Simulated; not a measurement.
**Run report: C₃H₈OSi, molecular dynamics (part 2 of 2)**

Continued. System: C₃H₈OSi. Method: RKS r2SCAN-rvv10/def2-SVP. The geometry comes from this level: PBE0-D4/def2-TZVP.

Geometry of the input (Å):
```
C  -1.8402  1.4781  0.0449
C  -1.7403  0.1883  0.3484
O  -0.6440  -0.5931  0.2960
C  0.5577  0.0216  -0.1332
Si 1.9320  -1.2730  -0.1147
H  -2.8025  1.9604  0.1426
H  -1.0078  2.0775  -0.2967
H  -2.5928  -0.3896  0.6891
H  0.4357  0.4353  -1.1436
H  0.8147  0.8609  0.5275
H  3.1845  -0.6111  -0.5679
H  1.6012  -2.3882  -1.0372
H  2.1223  -1.8018  1.2594
```

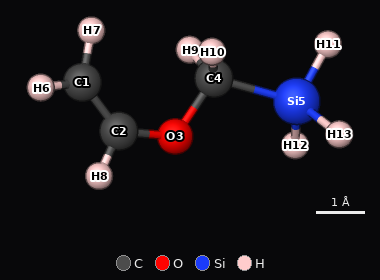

The geometry at step 20 of the log (ball-and-stick view, seen at a tilt; atoms are numbered from 1 in the order of the input).

## Trajectory as extended XYZ, continued
```
13
Properties=species:S:1:pos:R:3:forces:R:3 step=10 time_fs=10.0 energy=-13152.24999 temperature=439.1
C    -1.8936    1.5388    0.0502    0.4199  -0.3770  -0.0899
C    -1.7351    0.2209    0.2944   -0.4384   0.6046  -0.1194
O    -0.6718   -0.5704    0.2066    0.2177  -0.9549  -0.2628
C     0.5510   -0.0297   -0.1635    1.2347   1.3680   0.5385
Si    1.9466   -1.3107   -0.0137    0.6028   0.8337  -2.5902
H    -2.8896    1.9005    0.3388    0.2710   0.3488  -0.4335
H    -1.1102    2.1855   -0.4103   -0.5957  -0.2852   0.5679
H    -2.5582   -0.4143    0.5875   -0.6534  -0.0203   0.4367
H     0.5530    0.4254   -1.1770   -0.1692  -0.2079  -0.0559
H     0.7977    0.8355    0.5213   -0.1074  -0.3163  -0.3153
H     3.2335   -0.6683   -0.6976   -1.0269  -0.4354   0.8932
H     1.5928   -2.4103   -0.9673    0.0136  -0.1820   0.3001
H     2.1545   -1.7539    1.3287    0.2313  -0.3761   1.1307
13
Properties=species:S:1:pos:R:3:forces:R:3 step=11 time_fs=11.0 energy=-13152.24851 temperature=435.5
C    -1.9003    1.5413    0.0468    0.8086  -0.7513  -0.0624
C    -1.7310    0.2281    0.2911   -1.0555   0.1330   0.0774
O    -0.6751   -0.5744    0.1942    0.1630  -0.7735  -0.2719
C     0.5581   -0.0291   -0.1675    0.9027   0.9651   0.9827
Si    1.9479   -1.3138   -0.0049    0.6507   0.9510  -2.9651
H    -2.8637    1.9153    0.3401   -0.5584   0.5011  -0.1710
H    -1.1457    2.1891   -0.4012    0.0572   0.1395   0.2040
H    -2.5914   -0.3834    0.5941    0.0102   0.1299   0.2668
H     0.5630    0.4275   -1.1585   -0.1702  -0.0366  -0.6968
H     0.7804    0.8395    0.5047    0.0146  -0.1812  -0.0630
H     3.2444   -0.6760   -0.6950   -1.1097  -0.4700   0.9175
H     1.5906   -2.4242   -0.9458    0.0130  -0.1423   0.2901
H     2.1619   -1.7502    1.3223    0.2739  -0.4647   1.4916
13
Properties=species:S:1:pos:R:3:forces:R:3 step=12 time_fs=12.0 energy=-13152.22996 temperature=403.1
C    -1.9070    1.5426    0.0434    0.9940  -0.9586  -0.0220
C    -1.7279    0.2352    0.2887   -1.5839  -0.3255   0.2684
O    -0.6782   -0.5790    0.1817    0.1182  -0.5404  -0.2404
C     0.5669   -0.0271   -0.1701    0.4876   0.5434   1.1955
Si    1.9489   -1.3170    0.0023    0.6753   0.9259  -2.8600
H    -2.8437    1.9374    0.3401   -1.1705   0.5562   0.0581
H    -1.1807    2.1971   -0.3925    0.6878   0.5287  -0.1496
H    -2.6241   -0.3507    0.6039    0.6240   0.2033   0.1040
H     0.5666    0.4268   -1.1485   -0.1274   0.0889  -1.1371
H     0.7665    0.8436    0.4889    0.1186  -0.0085   0.1864
H     3.2444   -0.6879   -0.6859   -1.0702  -0.4496   0.8749
H     1.5902   -2.4399   -0.9190   -0.0090  -0.1369   0.2384
H     2.1718   -1.7511    1.3297    0.2555  -0.4268   1.4834
13
Properties=species:S:1:pos:R:3:forces:R:3 step=13 time_fs=13.0 energy=-13152.23823 temperature=402.0
C    -1.9119    1.5431    0.0401    0.8745  -0.7230   0.0159
C    -1.7258    0.2421    0.2856   -1.9034  -0.7473   0.4269
O    -0.6812   -0.5835    0.1697    0.1093  -0.2921  -0.1994
C     0.5769   -0.0247   -0.1731    0.0431   0.3357   1.3330
Si    1.9500   -1.3194    0.0080    0.6485   0.7264  -2.3096
H    -2.8347    1.9633    0.3404   -1.2893   0.4223   0.1436
H    -1.2087    2.2115   -0.3874    1.0820   0.7198  -0.3685
H    -2.6507   -0.3178    0.6129    1.0666   0.1753  -0.0157
H     0.5660    0.4224   -1.1483   -0.0611   0.1527  -1.3423
H     0.7531    0.8535    0.4775    0.1856   0.0098   0.2648
H     3.2338   -0.7014   -0.6685   -0.8994  -0.3775   0.7553
H     1.5876   -2.4569   -0.8893   -0.0279  -0.1302   0.1791
H     2.1839   -1.7562    1.3508    0.1714  -0.2720   1.1170
13
Properties=species:S:1:pos:R:3:forces:R:3 step=14 time_fs=14.0 energy=-13152.28458 temperature=435.1
C    -1.9154    1.5433    0.0361    0.4163  -0.0212   0.0893
C    -1.7252    0.2483    0.2827   -1.8719  -1.0292   0.4898
O    -0.6834   -0.5880    0.1576    0.0915  -0.0372  -0.1427
C     0.5871   -0.0221   -0.1763   -0.3855   0.3772   1.2307
Si    1.9518   -1.3214    0.0127    0.5023   0.3665  -1.4606
H    -2.8381    1.9933    0.3434   -0.8530   0.0466   0.0475
H    -1.2304    2.2315   -0.3875    1.2123   0.6798  -0.4364
H    -2.6645   -0.2843    0.6215    1.2033   0.0022  -0.0462
H     0.5634    0.4174   -1.1592    0.0244   0.0912  -1.1875
H     0.7412    0.8669    0.4696    0.2244  -0.0941   0.2107
H     3.2139   -0.7189   -0.6427   -0.5579  -0.2271   0.5434
H     1.5866   -2.4760   -0.8585   -0.0459  -0.1074   0.1267
H     2.1988   -1.7664    1.3820    0.0397  -0.0474   0.5353
13
Properties=species:S:1:pos:R:3:forces:R:3 step=15 time_fs=15.0 energy=-13152.31265 temperature=447.3
C    -1.9181    1.5442    0.0326    0.0301   1.0443   0.0636
C    -1.7264    0.2535    0.2805   -1.4603  -1.0904   0.4333
O    -0.6847   -0.5922    0.1459    0.0541   0.2361  -0.0658
C     0.5967   -0.0190   -0.1783   -0.7514   0.4457   0.9742
Si    1.9540   -1.3240    0.0172    0.1910  -0.0777  -0.5230
H    -2.8490    2.0274    0.3491   -0.1655  -0.4459  -0.1419
H    -1.2412    2.2564   -0.3933    0.9917   0.3136  -0.2989
H    -2.6627   -0.2504    0.6313    0.9771  -0.3194   0.0331
H     0.5621    0.4096   -1.1750    0.1144  -0.0085  -0.8806
H     0.7345    0.8811    0.4620    0.2350  -0.2140   0.1351
H     3.1876   -0.7378   -0.6124   -0.0527  -0.0067   0.2478
H     1.5865   -2.4982   -0.8271   -0.0576  -0.0574   0.0911
H     2.2176   -1.7788    1.4180   -0.1058   0.1801  -0.0679
13
Properties=species:S:1:pos:R:3:forces:R:3 step=16 time_fs=16.0 energy=-13152.26635 temperature=418.1
C    -1.9204    1.5474    0.0299   -0.0282   1.9929  -0.0704
C    -1.7287    0.2575    0.2778   -0.7441  -0.7984   0.2316
O    -0.6865   -0.5954    0.1351    0.0900   0.4934   0.0145
C     0.6060   -0.0148   -0.1796   -1.0564   0.3807   0.7828
Si    1.9563   -1.3268    0.0214   -0.3350  -0.5948   0.3583
H    -2.8571    2.0633    0.3542    0.3759  -0.8615  -0.2972
H    -1.2388    2.2795   -0.4024    0.5950  -0.1920  -0.0598
H    -2.6469   -0.2189    0.6392    0.3683  -0.7735   0.2492
H     0.5606    0.3975   -1.1886    0.2026  -0.0348  -0.6710
H     0.7378    0.8926    0.4557    0.2016  -0.2967   0.0728
H     3.1603   -0.7563   -0.5750    0.6172   0.2860  -0.1353
H     1.5839   -2.5213   -0.7987   -0.0431   0.0371   0.0877
H     2.2369   -1.7900    1.4529   -0.2438   0.3617  -0.5632
13
Properties=species:S:1:pos:R:3:forces:R:3 step=17 time_fs=17.0 energy=-13152.15125 temperature=387.0
C    -1.9225    1.5536    0.0268    0.1947   2.4405  -0.2142
C    -1.7310    0.2600    0.2746    0.1530  -0.1058  -0.1228
O    -0.6890   -0.5970    0.1246    0.1980   0.6911   0.0940
C     0.6144   -0.0094   -0.1805   -1.3143   0.1932   0.3995
Si    1.9586   -1.3298    0.0257   -0.9491  -1.0917   1.0362
H    -2.8569    2.0954    0.3571    0.6163  -1.1084  -0.3621
H    -1.2298    2.2990   -0.4117    0.2269  -0.6281   0.1500
H    -2.6226   -0.1923    0.6474   -0.5193  -1.3042   0.5866
H     0.5568    0.3854   -1.2058    0.3046  -0.0717  -0.3335
H     0.7478    0.8968    0.4522    0.1497  -0.2498   0.0621
H     3.1411   -0.7717   -0.5326    1.3066   0.5890  -0.5216
H     1.5815   -2.5450   -0.7730   -0.0083   0.1677   0.1025
H     2.2542   -1.7982    1.4804   -0.3590   0.4781  -0.8766
13
Properties=species:S:1:pos:R:3:forces:R:3 step=18 time_fs=18.0 energy=-13152.03643 temperature=335.8
C    -1.9237    1.5615    0.0220    0.5546   2.4399  -0.3126
C    -1.7325    0.2623    0.2716    0.8197   0.5344  -0.4456
O    -0.6914   -0.5982    0.1137    0.3216   0.8790   0.1680
C     0.6220   -0.0036   -0.1819   -1.5122   0.0447  -0.0822
Si    1.9601   -1.3328    0.0307   -1.4031  -1.4203   1.4362
H    -2.8478    2.1174    0.3588    0.5836  -1.1646  -0.3472
H    -1.2192    2.3156   -0.4193   -0.0461  -0.9419   0.2848
H    -2.6014   -0.1781    0.6595   -1.1834  -1.6356   0.8492
H     0.5550    0.3713   -1.2293    0.4037  -0.1183   0.1550
H     0.7606    0.9000    0.4527    0.0787  -0.2300  -0.0074
H     3.1326   -0.7811   -0.4937    1.8029   0.8020  -0.8027
H     1.5799   -2.5680   -0.7464    0.0263   0.2867   0.1049
H     2.2708   -1.7984    1.4969   -0.4461   0.5240  -1.0002
13
Properties=species:S:1:pos:R:3:forces:R:3 step=19 time_fs=19.0 energy=-13152.00768 temperature=373.9
C    -1.9243    1.5706    0.0152    0.9541   2.0331  -0.3411
C    -1.7338    0.2655    0.2687    0.8546   0.7800  -0.4979
O    -0.6935   -0.5991    0.1023    0.4139   1.0792   0.2361
C     0.6294    0.0010   -0.1841   -1.6393  -0.0651  -0.4092
Si    1.9610   -1.3360    0.0366   -1.4905  -1.4510   1.5655
H    -2.8285    2.1336    0.3589    0.2953  -1.0572  -0.2483
H    -1.2107    2.3247   -0.4247   -0.1433  -1.0646   0.2985
H    -2.5909   -0.1802    0.6791   -1.1761  -1.5446   0.8116
H     0.5583    0.3510   -1.2524    0.4766  -0.0958   0.5529
H     0.7758    0.9037    0.4554   -0.0096  -0.2856  -0.1491
H     3.1372   -0.7831   -0.4631    1.9227   0.8408  -0.9066
H     1.5791   -2.5852   -0.7158    0.0386   0.3154   0.0489
H     2.2849   -1.7921    1.5023   -0.4970   0.5153  -0.9613
13
Properties=species:S:1:pos:R:3:forces:R:3 step=20 time_fs=20.0 energy=-13152.07624 temperature=475.9
C    -1.9244    1.5810    0.0072    1.4112   1.2491  -0.3493
C    -1.7342    0.2694    0.2642    0.1623   0.5981  -0.1556
O    -0.6952   -0.5992    0.0899    0.4880   1.2646   0.2898
C     0.6363    0.0047   -0.1864   -1.6719  -0.2838  -0.6625
Si    1.9627   -1.3395    0.0429   -1.1092  -1.1677   1.3961
H    -2.8031    2.1439    0.3566   -0.2100  -0.7839  -0.0593
H    -1.2033    2.3253   -0.4287   -0.1039  -1.0161   0.2182
H    -2.5917   -0.1979    0.7091   -0.4429  -0.9902   0.3759
H     0.5686    0.3260   -1.2715    0.5093  -0.0129   0.8109
H     0.7923    0.9038    0.4563   -0.0904  -0.2669  -0.2361
H     3.1621   -0.7760   -0.4379    1.5267   0.6447  -0.8009
H     1.5796   -2.5996   -0.6817    0.0419   0.2943  -0.0491
H     2.2959   -1.7842    1.4968   -0.5111   0.4706  -0.7781
13
Properties=species:S:1:pos:R:3:forces:R:3 step=21 time_fs=21.0 energy=-13152.14313 temperature=533.7
C    -1.9235    1.5931   -0.0016    1.8165   0.0914  -0.2973
C    -1.7344    0.2732    0.2587   -0.6687   0.3234   0.3143
O    -0.6958   -0.5978    0.0773    0.5446   1.4279   0.3285
C     0.6424    0.0091   -0.1891   -1.6113  -0.6382  -0.7544
Si    1.9646   -1.3432    0.0490   -0.4285  -0.6598   1.0062
H    -2.7795    2.1486    0.3520   -0.7853  -0.3936   0.1697
H    -1.1928    2.3142   -0.4322    0.0462  -0.7791   0.0636
H    -2.5955   -0.2285    0.7417    0.4168  -0.2669  -0.2050
H     0.5850    0.3008   -1.2816    0.4955   0.1333   0.8323
H     0.8106    0.9010    0.4557   -0.1587  -0.1740  -0.2553
H     3.2030   -0.7614   -0.4197    0.7846   0.2917  -0.5765
H     1.5844   -2.6151   -0.6447    0.0333   0.2541  -0.1660
H     2.3037   -1.7714    1.4831   -0.4849   0.3898  -0.4601
13
Properties=species:S:1:pos:R:3:forces:R:3 step=22 time_fs=22.0 energy=-13152.13028 temperature=541.9
C    -1.9223    1.6059   -0.0108    1.9710  -1.2454  -0.1221
C    -1.7352    0.2768    0.2544   -1.1809   0.1502   0.6341
O    -0.6958   -0.5961    0.0643    0.5828   1.5908   0.3556
C     0.6482    0.0134   -0.1926   -1.5246  -1.0656  -0.7004
Si    1.9666   -1.3473    0.0548    0.2730  -0.0146   0.5771
H    -2.7620    2.1537    0.3451   -1.2515  -0.0242   0.3689
H    -1.1815    2.2904   -0.4369    0.3488  -0.3494  -0.1739
H    -2.5930   -0.2639    0.7692    0.9527   0.3475  -0.6542
H     0.6065    0.2775   -1.2842    0.4459   0.3033   0.6480
H     0.8258    0.8967    0.4521   -0.1948  -0.0221  -0.2064
H     3.2511   -0.7457   -0.4087    0.0011  -0.0778  -0.3449
H     1.5916   -2.6257   -0.6047   -0.0085   0.1160  -0.3307
H     2.3056   -1.7564    1.4664   -0.4151   0.2914  -0.0511
13
Properties=species:S:1:pos:R:3:forces:R:3 step=23 time_fs=23.0 energy=-13152.04938 temperature=503.9
C    -1.9200    1.6177   -0.0194    1.8021  -2.4059   0.1755
C    -1.7367    0.2803    0.2520   -1.3045   0.0601   0.7387
O    -0.6953   -0.5953    0.0505    0.6069   1.7665   0.3773
C     0.6527    0.0157   -0.1973   -1.4014  -1.4701  -0.4751
Si    1.9694   -1.3515    0.0597    0.8224   0.6332   0.2080
H    -2.7516    2.1616    0.3388   -1.4467   0.2057   0.4602
H    -1.1669    2.2604   -0.4416    0.7058   0.1277  -0.4342
H    -2.5783   -0.2982    0.7874    1.0991   0.7730  -0.8897
H     0.6321    0.2556   -1.2813    0.3713   0.4840   0.2935
H     0.8402    0.8908    0.4476   -0.2244   0.1153  -0.1515
H     3.2993   -0.7309   -0.4030   -0.6489  -0.3851  -0.1571
H     1.5988   -2.6320   -0.5650   -0.0662  -0.0994  -0.5182
H     2.3008   -1.7406    1.4522   -0.3155   0.1948   0.3726
13
Properties=species:S:1:pos:R:3:forces:R:3 step=24 time_fs=24.0 energy=-13151.95210 temperature=464.6
C    -1.9157    1.6279   -0.0275    1.4262  -3.0040   0.4991
C    -1.7385    0.2836    0.2502   -1.1333   0.0380   0.6819
O    -0.6941   -0.5949    0.0363    0.6126   1.9217   0.4107
C     0.6559    0.0161   -0.2023   -1.2853  -1.7948  -0.1876
Si    1.9728   -1.3548    0.0640    1.1904   1.1933  -0.1089
H    -2.7509    2.1724    0.3358   -1.2046   0.1945   0.3613
H    -1.1422    2.2330   -0.4487    0.8119   0.3892  -0.5448
H    -2.5527   -0.3273    0.7970    0.9625   1.0266  -0.9526
H     0.6548    0.2366   -1.2770    0.3182   0.6515  -0.1098
H     0.8545    0.8833    0.4443   -0.2549   0.2148  -0.1180
H     3.3395   -0.7136   -0.4026   -1.1144  -0.6184  -0.0163
H     1.6100   -2.6387   -0.5264   -0.1241  -0.3223  -0.6859
H     2.2929   -1.7204    1.4427   -0.2052   0.1098   0.7713
13
Properties=species:S:1:pos:R:3:forces:R:3 step=25 time_fs=25.0 energy=-13151.88840 temperature=457.1
C    -1.9095    1.6363   -0.0346    1.0071  -2.9492   0.7450
C    -1.7403    0.2872    0.2479   -0.7279   0.1141   0.4782
O    -0.6928   -0.5938    0.0213    0.6284   2.0324   0.4457
C     0.6581    0.0156   -0.2074   -1.2004  -2.0842  -0.0125
Si    1.9771   -1.3571    0.0687    1.3610   1.4943  -0.3622
H    -2.7627    2.1838    0.3343   -0.5467  -0.0477   0.0835
H    -1.1090    2.2115   -0.4628    0.5203   0.3624  -0.4283
H    -2.5190   -0.3466    0.7968    0.5880   1.0751  -0.8393
H     0.6751    0.2230   -1.2748    0.2872   0.7688  -0.4243
H     0.8643    0.8751    0.4401   -0.2605   0.3405  -0.0514
H     3.3684   -0.6988   -0.4060   -1.3994  -0.7763   0.0831
H     1.6207   -2.6518   -0.4914   -0.1393  -0.3954  -0.7619
H     2.2858   -1.7014    1.4409   -0.1176   0.0652   1.0444
13
Properties=species:S:1:pos:R:3:forces:R:3 step=26 time_fs=26.0 energy=-13151.86446 temperature=430.7
C    -1.9019    1.6425   -0.0403    0.6270  -2.5776   0.8991
C    -1.7418    0.2906    0.2453   -0.1008   0.3822   0.1054
O    -0.6909   -0.5916    0.0067    0.6609   2.0919   0.4485
C     0.6584    0.0145   -0.2127   -1.0628  -2.1982   0.1367
Si    1.9820   -1.3589    0.0737    1.3617   1.4704  -0.4475
H    -2.7835    2.1917    0.3351    0.2854  -0.3643  -0.2635
H    -1.0712    2.1920   -0.4811   -0.0021   0.2142  -0.1838
H    -2.4807   -0.3536    0.7876   -0.0185   0.8555  -0.5228
H     0.7007    0.2153   -1.2753    0.2306   0.8266  -0.6140
H     0.8700    0.8713    0.4364   -0.2735   0.3476  -0.0508
H     3.3848   -0.6938   -0.4123   -1.5322  -0.8573   0.1510
H     1.6266   -2.6725   -0.4619   -0.0984  -0.2657  -0.7260
H     2.2782   -1.6837    1.4518   -0.0771   0.0746   1.0676
13
Properties=species:S:1:pos:R:3:forces:R:3 step=27 time_fs=27.0 energy=-13151.84625 temperature=415.5
C    -1.8941    1.6469   -0.0453    0.4624  -2.1759   0.9273
C    -1.7435    0.2942    0.2431    0.6234   0.7547  -0.3599
O    -0.6888   -0.5878   -0.0070    0.6744   2.0917   0.4258
C     0.6577    0.0116   -0.2182   -0.8533  -1.9579   0.2596
Si    1.9873   -1.3606    0.0788    1.2388   1.3096  -0.3843
H    -2.8049    2.1929    0.3369    0.9907  -0.5747  -0.5535
H    -1.0305    2.1745   -0.4995   -0.6331   0.0253   0.1144
H    -2.4465   -0.3526    0.7765   -0.6867   0.4729  -0.1124
H     0.7318    0.2136   -1.2809    0.1352   0.8115  -0.5580
H     0.8717    0.8748    0.4377   -0.3182   0.1015  -0.2306
H     3.3861   -0.6989   -0.4221   -1.5261  -0.8667   0.1942
H     1.6304   -2.6923   -0.4384   -0.0474  -0.0965  -0.6555
H     2.2682   -1.6657    1.4706   -0.0601   0.1044   0.9331
13
Properties=species:S:1:pos:R:3:forces:R:3 step=28 time_fs=28.0 energy=-13151.83283 temperature=470.6
C    -1.8871    1.6500   -0.0500    0.6478  -1.9052   0.7862
C    -1.7451    0.2990    0.2418    1.2769   1.0116  -0.7859
O    -0.6859   -0.5827   -0.0207    0.6205   2.0550   0.3997
C     0.6566    0.0070   -0.2243   -0.5977  -1.5711   0.2815
Si    1.9936   -1.3625    0.0843    0.9836   1.0923  -0.2392
H    -2.8180    2.1860    0.3322    1.3431  -0.5688  -0.6862
H    -0.9894    2.1586   -0.5180   -1.2777  -0.1618   0.4159
H    -2.4200   -0.3507    0.7688   -1.2174   0.1212   0.2398
H     0.7676    0.2173   -1.2905    0.0004   0.7402  -0.3079
H     0.8700    0.8778    0.4430   -0.3522  -0.1963  -0.4607
H     3.3727   -0.7118   -0.4322   -1.3777  -0.8083   0.2044
H     1.6347   -2.7086   -0.4228    0.0021   0.0606  -0.5686
H     2.2562   -1.6473    1.4938   -0.0518   0.1306   0.7211
13
Properties=species:S:1:pos:R:3:forces:R:3 step=29 time_fs=29.0 energy=-13151.86559 temperature=483.4
C    -1.8803    1.6514   -0.0536    1.0581  -1.7777   0.5253
C    -1.7457    0.3053    0.2409    1.5770   0.8628  -0.9377
O    -0.6821   -0.5766   -0.0346    0.4688   1.9856   0.3948
C     0.6550    0.0012   -0.2300   -0.3005  -1.2612   0.1044
Si    2.0012   -1.3642    0.0900    0.5618   0.7630  -0.0274
H    -2.8170    2.1724    0.3196    1.2991  -0.3683  -0.6476
H    -0.9559    2.1440   -0.5352   -1.7551  -0.2784   0.6377
H    -2.4079   -0.3500    0.7695   -1.3290   0.0545   0.3160
H     0.8065    0.2253   -1.3005   -0.1735   0.6216   0.0262
H     0.8668    0.8748    0.4448   -0.3473  -0.3315  -0.5573
H     3.3474   -0.7328   -0.4425   -1.0773  -0.6737   0.1666
H     1.6384   -2.7248   -0.4138    0.0629   0.2545  -0.4470
H     2.2439   -1.6267    1.5209   -0.0452   0.1487   0.4461
13
Properties=species:S:1:pos:R:3:forces:R:3 step=30 time_fs=30.0 energy=-13151.94725 temperature=519.3
C    -1.8731    1.6506   -0.0561    1.4608  -1.7086   0.2512
C    -1.7448    0.3124    0.2401    1.4646   0.2474  -0.7494
O    -0.6779   -0.5685   -0.0476    0.2326   1.8427   0.4241
C     0.6527   -0.0055   -0.2337    0.0413  -1.0315  -0.2865
Si    2.0096   -1.3658    0.0955   -0.0701   0.3135   0.3361
H    -2.8046    2.1564    0.3020    0.9532  -0.0598  -0.4896
H    -0.9383    2.1318   -0.5468   -1.9275  -0.2944   0.7165
H    -2.4114   -0.3520    0.7777   -0.9910   0.3344   0.0711
H     0.8434    0.2335   -1.3115   -0.3673   0.4731   0.4384
H     0.8639    0.8659    0.4431   -0.3131  -0.3040  -0.5286
H     3.3108   -0.7614   -0.4495   -0.5651  -0.4356   0.0317
H     1.6408   -2.7407   -0.4105    0.1297   0.4669  -0.2980
H     2.2344   -1.6026    1.5529   -0.0481   0.1558   0.0832
```

## Summary

- outcome: finished
- mean temperature over the second half: 454 K
- trajectory: 30 steps, 30 fs
- ensemble: nvt_langevin
- temperature in the input: 700 K
- time step: 1 fs
- potential energy (last step): −13151.9473 eV
- SCF solution under orbital rotations (last step): stable
- largest force (length of the vector) (last step): 2.262 eV/Å
- dipole moment (last step): 0.89 D
- wall time: 1.8 min (CPU time 6.3 min)
- peak memory: 0.53 GiB

## Notes

So short a trajectory is not equilibrated. The logged temperature at the start can lie below the typed one, since it is counted over all degrees of freedom. The mean temperature stays far from the 700 K of the thermostat over the second half: the run isn't equilibrated.

Hardware used: 4 threads of Arm Neoverse V2. The host was shared, and the program was a development build.
